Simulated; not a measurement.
# Molecular dynamics of GeH$_{4}$ (part 1 of 3)

- system: GeH$_{4}$
- method: RKS PBE0/def2-TZVP

It belongs to a series of runs on one base structure; here: dynamics from the highest image of the converged band.

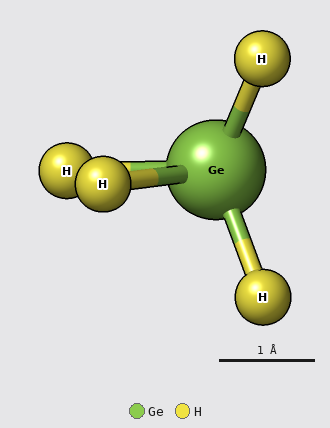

Figure 1. The input geometry (ball-and-stick view, seen at a tilt). Sticks mark near contacts.

### The input
```yaml
crystal:
  periodic: [false, false, false]
  atoms:
    - { symbol: Ge, position_ang: [0.250142, 0.0, -0.468891] }
    - { symbol: H, position_ang: [0.591006, 0.0, 1.203393] }
    - { symbol: H, position_ang: [1.546899, 0.0, 0.413001] }
    - { symbol: H, position_ang: [-0.556073, 1.264517, -0.122402] }
    - { symbol: H, position_ang: [-0.556073, -1.264517, -0.122402] }
basis:
  gaussian: { orbitals: def2-TZVP }
hamiltonian:
  xc: pbe0
md:
  timestep: 0.5
  n_steps: 200
  ensemble: nve
  temperature: 100.0
  initial_velocities: maxwell_boltzmann
  seed: 10580
```

Launch command:
```bash
dft run input.yaml --threads 1 --pin off --max-ram 2048MiB --backend cpu --events-out ev --progress --plain --runs-dir out
```

### Log
```
Engine: dft, aarch64-unknown-linux-gnu
Functional definition: PBE0
  parameter a = 0.25
  parameter kappa = 0.804
  parameter beta = 0.06672455060314922
  exchange = (1 - a)*pbe_x(kappa = kappa, mu = beta*pi^2/3) + a*exact_x
  correlation = pbe_c(beta = beta)
577 factors; their error is unknown
mean field evaluation 1: about -56572.8227 eV, gradient 1.5e1 eV
mean field evaluation 2: about -56572.9082 eV, gradient 1.4e1 eV
mean field evaluation 4: about -56573.1808 eV, gradient 3.5e-1 eV
mean field evaluation 8: about -56573.4564 eV, gradient 6.7e-3 eV
mean field -56573.45638847 eV, -2079.0361754102 hartree, gradient 2.8e-5 eV, S^2 0.000000; 0 other end points of the search recorded, 0 dependent functions left out
the calculation of the forces begins
reference -56573.45641081 eV, -2079.0361762313 hartree; 18, 18 occupied and 54, 54 virtual orbitals, 577 factors
md step     0: t =     0.00 fs  T =   100.0 K  F+E_penalty+E_count = -56573.45638847 eV  E_kin = 0.038778 eV  conserved = -56573.41761047 eV  (23 SCF iters)
these checks for a lower state are left out or cut short: starts, cluster_reference, orbital_swaps, neighbouring_geometries, increment
577 factors; their error is unknown
mean field evaluation 16: about -56573.1801 eV, gradient 3.9e-4 eV
mean field -56573.45538273 eV, -2079.0361384500 hartree, gradient 1.7e-5 eV, S^2 0.000000; 0 other end points of the search recorded, 0 dependent functions left out
the calculation of the forces begins
reference -56573.45540509 eV, -2079.0361392717 hartree; 18, 18 occupied and 54, 54 virtual orbitals, 577 factors
md step     1: t =     0.50 fs  T =    97.4 K  F+E_penalty+E_count = -56573.45538273 eV  E_kin = 0.037787 eV  conserved = -56573.41759618 eV  (27 SCF iters)
[... from here on the SCF iterations and repeated set-up lines of each step are left out, up to the last step ...]
md step     2: t =     1.00 fs  T =    90.1 K  F+E_penalty+E_count = -56573.45250168 eV  E_kin = 0.034935 eV  conserved = -56573.41756663 eV  (27 SCF iters)
md step     3: t =     1.50 fs  T =    79.1 K  F+E_penalty+E_count = -56573.44819403 eV  E_kin = 0.030667 eV  conserved = -56573.41752710 eV  (27 SCF iters)
md step     4: t =     2.00 fs  T =    66.0 K  F+E_penalty+E_count = -56573.44307186 eV  E_kin = 0.025588 eV  conserved = -56573.41748356 eV  (27 SCF iters)
md step     5: t =     2.50 fs  T =    52.5 K  F+E_penalty+E_count = -56573.43781646 eV  E_kin = 0.020375 eV  conserved = -56573.41744179 eV  (27 SCF iters)
md step     6: t =     3.00 fs  T =    40.4 K  F+E_penalty+E_count = -56573.43308529 eV  E_kin = 0.015678 eV  conserved = -56573.41740689 eV  (27 SCF iters)
md step     7: t =     3.50 fs  T =    31.1 K  F+E_penalty+E_count = -56573.42943037 eV  E_kin = 0.012048 eV  conserved = -56573.41738272 eV  (22 SCF iters)
md step     8: t =     4.00 fs  T =    25.4 K  F+E_penalty+E_count = -56573.42723538 eV  E_kin = 0.009864 eV  conserved = -56573.41737169 eV  (21 SCF iters)
md step     9: t =     4.50 fs  T =    24.0 K  F+E_penalty+E_count = -56573.42667586 eV  E_kin = 0.009301 eV  conserved = -56573.41737469 eV  (21 SCF iters)
md step    10: t =     5.00 fs  T =    26.6 K  F+E_penalty+E_count = -56573.42770459 eV  E_kin = 0.010314 eV  conserved = -56573.41739105 eV  (21 SCF iters)
md step    11: t =     5.50 fs  T =    32.6 K  F+E_penalty+E_count = -56573.43006210 eV  E_kin = 0.012643 eV  conserved = -56573.41741866 eV  (21 SCF iters)
md step    12: t =     6.00 fs  T =    40.9 K  F+E_penalty+E_count = -56573.43331061 eV  E_kin = 0.015856 eV  conserved = -56573.41745420 eV  (27 SCF iters)
md step    13: t =     6.50 fs  T =    50.0 K  F+E_penalty+E_count = -56573.43688827 eV  E_kin = 0.019395 eV  conserved = -56573.41749332 eV  (27 SCF iters)
md step    14: t =     7.00 fs  T =    58.4 K  F+E_penalty+E_count = -56573.44017931 eV  E_kin = 0.022648 eV  conserved = -56573.41753102 eV  (27 SCF iters)
md step    15: t =     7.50 fs  T =    64.6 K  F+E_penalty+E_count = -56573.44259467 eV  E_kin = 0.025033 eV  conserved = -56573.41756208 eV  (27 SCF iters)
md step    16: t =     8.00 fs  T =    67.2 K  F+E_penalty+E_count = -56573.44365573 eV  E_kin = 0.026074 eV  conserved = -56573.41758154 eV  (27 SCF iters)
md step    17: t =     8.50 fs  T =    65.7 K  F+E_penalty+E_count = -56573.44307203 eV  E_kin = 0.025487 eV  conserved = -56573.41758550 eV  (27 SCF iters)
md step    18: t =     9.00 fs  T =    59.9 K  F+E_penalty+E_count = -56573.44080156 eV  E_kin = 0.023230 eV  conserved = -56573.41757193 eV  (23 SCF iters)
md step    19: t =     9.50 fs  T =    50.4 K  F+E_penalty+E_count = -56573.43708064 eV  E_kin = 0.019539 eV  conserved = -56573.41754138 eV  (27 SCF iters)
md step    20: t =    10.00 fs  T =    38.5 K  F+E_penalty+E_count = -56573.43241181 eV  E_kin = 0.014914 eV  conserved = -56573.41749759 eV  (25 SCF iters)
md step    21: t =    10.50 fs  T =    25.9 K  F+E_penalty+E_count = -56573.42750240 eV  E_kin = 0.010055 eV  conserved = -56573.41744719 eV  (26 SCF iters)
md step    22: t =    11.00 fs  T =    14.8 K  F+E_penalty+E_count = -56573.42315692 eV  E_kin = 0.005758 eV  conserved = -56573.41739932 eV  (26 SCF iters)
md step    23: t =    11.50 fs  T =     7.2 K  F+E_penalty+E_count = -56573.42013612 eV  E_kin = 0.002773 eV  conserved = -56573.41736316 eV  (21 SCF iters)
md step    24: t =    12.00 fs  T =     4.3 K  F+E_penalty+E_count = -56573.41901191 eV  E_kin = 0.001666 eV  conserved = -56573.41734633 eV  (21 SCF iters)
md step    25: t =    12.50 fs  T =     7.0 K  F+E_penalty+E_count = -56573.42004969 eV  E_kin = 0.002697 eV  conserved = -56573.41735268 eV  (20 SCF iters)
md step    26: t =    13.00 fs  T =    14.9 K  F+E_penalty+E_count = -56573.42314891 eV  E_kin = 0.005768 eV  conserved = -56573.41738121 eV  (21 SCF iters)
md step    27: t =    13.50 fs  T =    26.9 K  F+E_penalty+E_count = -56573.42785885 eV  E_kin = 0.010433 eV  conserved = -56573.41742626 eV  (21 SCF iters)
md step    28: t =    14.00 fs  T =    41.2 K  F+E_penalty+E_count = -56573.43346642 eV  E_kin = 0.015987 eV  conserved = -56573.41747894 eV  (27 SCF iters)
md step    29: t =    14.50 fs  T =    55.7 K  F+E_penalty+E_count = -56573.43913430 eV  E_kin = 0.021605 eV  conserved = -56573.41752939 eV  (27 SCF iters)
md step    30: t =    15.00 fs  T =    68.3 K  F+E_penalty+E_count = -56573.44405555 eV  E_kin = 0.026487 eV  conserved = -56573.41756887 eV  (27 SCF iters)
md step    31: t =    15.50 fs  T =    77.4 K  F+E_penalty+E_count = -56573.44759110 eV  E_kin = 0.030000 eV  conserved = -56573.41759149 eV  (27 SCF iters)
md step    32: t =    16.00 fs  T =    81.9 K  F+E_penalty+E_count = -56573.44936420 eV  E_kin = 0.031769 eV  conserved = -56573.41759490 eV  (27 SCF iters)
md step    33: t =    16.50 fs  T =    81.8 K  F+E_penalty+E_count = -56573.44930009 eV  E_kin = 0.031720 eV  conserved = -56573.41758016 eV  (27 SCF iters)
md step    34: t =    17.00 fs  T =    77.5 K  F+E_penalty+E_count = -56573.44761218 eV  E_kin = 0.030061 eV  conserved = -56573.41755097 eV  (27 SCF iters)
md step    35: t =    17.50 fs  T =    70.2 K  F+E_penalty+E_count = -56573.44474574 eV  E_kin = 0.027233 eV  conserved = -56573.41751280 eV  (27 SCF iters)
md step    36: t =    18.00 fs  T =    61.4 K  F+E_penalty+E_count = -56573.44129416 eV  E_kin = 0.023823 eV  conserved = -56573.41747139 eV  (27 SCF iters)
md step    37: t =    18.50 fs  T =    52.8 K  F+E_penalty+E_count = -56573.43790576 eV  E_kin = 0.020473 eV  conserved = -56573.41743250 eV  (23 SCF iters)
md step    38: t =    19.00 fs  T =    45.9 K  F+E_penalty+E_count = -56573.43519317 eV  E_kin = 0.017792 eV  conserved = -56573.41740080 eV  (27 SCF iters)
md step    39: t =    19.50 fs  T =    42.0 K  F+E_penalty+E_count = -56573.43365777 eV  E_kin = 0.016278 eV  conserved = -56573.41737970 eV  (27 SCF iters)
md step    40: t =    20.00 fs  T =    41.9 K  F+E_penalty+E_count = -56573.43363479 eV  E_kin = 0.016264 eV  conserved = -56573.41737102 eV  (21 SCF iters)
md step    41: t =    20.50 fs  T =    46.1 K  F+E_penalty+E_count = -56573.43526305 eV  E_kin = 0.017888 eV  conserved = -56573.41737508 eV  (27 SCF iters)
md step    42: t =    21.00 fs  T =    54.4 K  F+E_penalty+E_count = -56573.43847896 eV  E_kin = 0.021088 eV  conserved = -56573.41739082 eV  (27 SCF iters)
md step    43: t =    21.50 fs  T =    66.1 K  F+E_penalty+E_count = -56573.44303369 eV  E_kin = 0.025618 eV  conserved = -56573.41741596 eV  (27 SCF iters)
md step    44: t =    22.00 fs  T =    80.2 K  F+E_penalty+E_count = -56573.44853036 eV  E_kin = 0.031083 eV  conserved = -56573.41744713 eV  (27 SCF iters)
md step    45: t =    22.50 fs  T =    95.4 K  F+E_penalty+E_count = -56573.45447885 eV  E_kin = 0.036999 eV  conserved = -56573.41748015 eV  (27 SCF iters)
md step    46: t =    23.00 fs  T =   110.5 K  F+E_penalty+E_count = -56573.46036443 eV  E_kin = 0.042854 eV  conserved = -56573.41751014 eV  (27 SCF iters)
md step    47: t =    23.50 fs  T =   124.3 K  F+E_penalty+E_count = -56573.46572711 eV  E_kin = 0.048195 eV  conserved = -56573.41753180 eV  (27 SCF iters)
md step    48: t =    24.00 fs  T =   135.9 K  F+E_penalty+E_count = -56573.47024619 eV  E_kin = 0.052706 eV  conserved = -56573.41753994 eV  (27 SCF iters)
md step    49: t =    24.50 fs  T =   145.2 K  F+E_penalty+E_count = -56573.47382229 eV  E_kin = 0.056292 eV  conserved = -56573.41753020 eV  (27 SCF iters)
md step    50: t =    25.00 fs  T =   152.5 K  F+E_penalty+E_count = -56573.47664464 eV  E_kin = 0.059145 eV  conserved = -56573.41749987 eV  (27 SCF iters)
md step    51: t =    25.50 fs  T =   159.3 K  F+E_penalty+E_count = -56573.47922951 eV  E_kin = 0.061780 eV  conserved = -56573.41744922 eV  (27 SCF iters)
md step    52: t =    26.00 fs  T =   167.7 K  F+E_penalty+E_count = -56573.48241279 eV  E_kin = 0.065031 eV  conserved = -56573.41738207 eV  (27 SCF iters)
md step    53: t =    26.50 fs  T =   180.5 K  F+E_penalty+E_count = -56573.48728606 eV  E_kin = 0.069980 eV  conserved = -56573.41730615 eV  (27 SCF iters)
md step    54: t =    27.00 fs  T =   200.7 K  F+E_penalty+E_count = -56573.49507465 eV  E_kin = 0.077843 eV  conserved = -56573.41723202 eV  (27 SCF iters)
md step    55: t =    27.50 fs  T =   231.6 K  F+E_penalty+E_count = -56573.50697326 eV  E_kin = 0.089802 eV  conserved = -56573.41717119 eV  (23 SCF iters)
md step    56: t =    28.00 fs  T =   275.5 K  F+E_penalty+E_count = -56573.52397090 eV  E_kin = 0.106838 eV  conserved = -56573.41713325 eV  (26 SCF iters)
md step    57: t =    28.50 fs  T =   334.2 K  F+E_penalty+E_count = -56573.54670731 eV  E_kin = 0.129584 eV  conserved = -56573.41712333 eV  (24 SCF iters)
md step    58: t =    29.00 fs  T =   408.1 K  F+E_penalty+E_count = -56573.57539959 eV  E_kin = 0.158259 eV  conserved = -56573.41714074 eV  (24 SCF iters)
md step    59: t =    29.50 fs  T =   496.9 K  F+E_penalty+E_count = -56573.60985995 eV  E_kin = 0.192681 eV  conserved = -56573.41717923 eV  (24 SCF iters)
md step    60: t =    30.00 fs  T =   599.2 K  F+E_penalty+E_count = -56573.64959870 eV  E_kin = 0.232370 eV  conserved = -56573.41722897 eV  (24 SCF iters)
md step    61: t =    30.50 fs  T =   713.6 K  F+E_penalty+E_count = -56573.69398183 eV  E_kin = 0.276703 eV  conserved = -56573.41727933 eV  (24 SCF iters)
md step    62: t =    31.00 fs  T =   838.3 K  F+E_penalty+E_count = -56573.74239971 eV  E_kin = 0.325078 eV  conserved = -56573.41732151 eV  (23 SCF iters)
md step    63: t =    31.50 fs  T =   972.3 K  F+E_penalty+E_count = -56573.79440650 eV  E_kin = 0.377056 eV  conserved = -56573.41735013 eV  (24 SCF iters)
md step    64: t =    32.00 fs  T =  1115.2 K  F+E_penalty+E_count = -56573.84980465 eV  E_kin = 0.432441 eV  conserved = -56573.41736369 eV  (24 SCF iters)
md step    65: t =    32.50 fs  T =  1267.0 K  F+E_penalty+E_count = -56573.90866655 eV  E_kin = 0.491302 eV  conserved = -56573.41736417 eV  (24 SCF iters)
md step    66: t =    33.00 fs  T =  1428.5 K  F+E_penalty+E_count = -56573.97129998 eV  E_kin = 0.553944 eV  conserved = -56573.41735612 eV  (24 SCF iters)
md step    67: t =    33.50 fs  T =  1601.0 K  F+E_penalty+E_count = -56574.03817243 eV  E_kin = 0.620827 eV  conserved = -56573.41734553 eV  (24 SCF iters)
md step    68: t =    34.00 fs  T =  1785.7 K  F+E_penalty+E_count = -56574.10981229 eV  E_kin = 0.692474 eV  conserved = -56573.41733879 eV  (23 SCF iters)
md step    69: t =    34.50 fs  T =  1984.0 K  F+E_penalty+E_count = -56574.18670351 eV  E_kin = 0.769361 eV  conserved = -56573.41734206 eV  (24 SCF iters)
md step    70: t =    35.00 fs  T =  2196.7 K  F+E_penalty+E_count = -56574.26918563 eV  E_kin = 0.851825 eV  conserved = -56573.41736075 eV  (24 SCF iters)
md step    71: t =    35.50 fs  T =  2424.0 K  F+E_penalty+E_count = -56574.35736643 eV  E_kin = 0.939967 eV  conserved = -56573.41739950 eV  (22 SCF iters)
md step    72: t =    36.00 fs  T =  2665.4 K  F+E_penalty+E_count = -56574.45105009 eV  E_kin = 1.033588 eV  conserved = -56573.41746183 eV  (23 SCF iters)
md step    73: t =    36.50 fs  T =  2919.5 K  F+E_penalty+E_count = -56574.54968319 eV  E_kin = 1.132133 eV  conserved = -56573.41755027 eV  (22 SCF iters)
md step    74: t =    37.00 fs  T =  3183.9 K  F+E_penalty+E_count = -56574.65231777 eV  E_kin = 1.234651 eV  conserved = -56573.41766636 eV  (22 SCF iters)
md step    75: t =    37.50 fs  T =  3455.0 K  F+E_penalty+E_count = -56574.75759143 eV  E_kin = 1.339781 eV  conserved = -56573.41781003 eV  (22 SCF iters)
md step    76: t =    38.00 fs  T =  3728.3 K  F+E_penalty+E_count = -56574.86372983 eV  E_kin = 1.445750 eV  conserved = -56573.41797935 eV  (22 SCF iters)
md step    77: t =    38.50 fs  T =  3998.2 K  F+E_penalty+E_count = -56574.96857618 eV  E_kin = 1.550406 eV  conserved = -56573.41817042 eV  (22 SCF iters)
md step    78: t =    39.00 fs  T =  4258.3 K  F+E_penalty+E_count = -56575.06964981 eV  E_kin = 1.651273 eV  conserved = -56573.41837685 eV  (22 SCF iters)
md step    79: t =    39.50 fs  T =  4501.6 K  F+E_penalty+E_count = -56575.16423968 eV  E_kin = 1.745650 eV  conserved = -56573.41858992 eV  (21 SCF iters)
md step    80: t =    40.00 fs  T =  4721.1 K  F+E_penalty+E_count = -56575.24953002 eV  E_kin = 1.830730 eV  conserved = -56573.41879958 eV  (21 SCF iters)
md step    81: t =    40.50 fs  T =  4909.4 K  F+E_penalty+E_count = -56575.32274817 eV  E_kin = 1.903754 eV  conserved = -56573.41899461 eV  (21 SCF iters)
md step    82: t =    41.00 fs  T =  5060.0 K  F+E_penalty+E_count = -56575.38132611 eV  E_kin = 1.962161 eV  conserved = -56573.41916466 eV  (21 SCF iters)
md step    83: t =    41.50 fs  T =  5167.2 K  F+E_penalty+E_count = -56575.42305230 eV  E_kin = 2.003751 eV  conserved = -56573.41930097 eV  (21 SCF iters)
md step    84: t =    42.00 fs  T =  5226.7 K  F+E_penalty+E_count = -56575.44619978 eV  E_kin = 2.026802 eV  conserved = -56573.41939728 eV  (21 SCF iters)
md step    85: t =    42.50 fs  T =  5235.4 K  F+E_penalty+E_count = -56575.44961707 eV  E_kin = 2.030166 eV  conserved = -56573.41945073 eV  (22 SCF iters)
md step    86: t =    43.00 fs  T =  5191.9 K  F+E_penalty+E_count = -56575.43277210 eV  E_kin = 2.013311 eV  conserved = -56573.41946088 eV  (22 SCF iters)
md step    87: t =    43.50 fs  T =  5096.5 K  F+E_penalty+E_count = -56575.39575533 eV  E_kin = 1.976325 eV  conserved = -56573.41943042 eV  (22 SCF iters)
md step    88: t =    44.00 fs  T =  4951.0 K  F+E_penalty+E_count = -56575.33924282 eV  E_kin = 1.919880 eV  conserved = -56573.41936308 eV  (22 SCF iters)
md step    89: t =    44.50 fs  T =  4758.3 K  F+E_penalty+E_count = -56575.26443894 eV  E_kin = 1.845175 eV  conserved = -56573.41926364 eV  (22 SCF iters)
md step    90: t =    45.00 fs  T =  4522.8 K  F+E_penalty+E_count = -56575.17300701 eV  E_kin = 1.753870 eV  conserved = -56573.41913697 eV  (22 SCF iters)
md step    91: t =    45.50 fs  T =  4249.9 K  F+E_penalty+E_count = -56575.06699785 eV  E_kin = 1.648010 eV  conserved = -56573.41898785 eV  (22 SCF iters)
```

Run time: the PBE0/def2-TZVP dynamics run behind this (5 atoms in its input) took 3.5 min on one thread of Arm Neoverse V2, with a peak memory of 0.12 GiB. The host was shared, and the program was a development build.
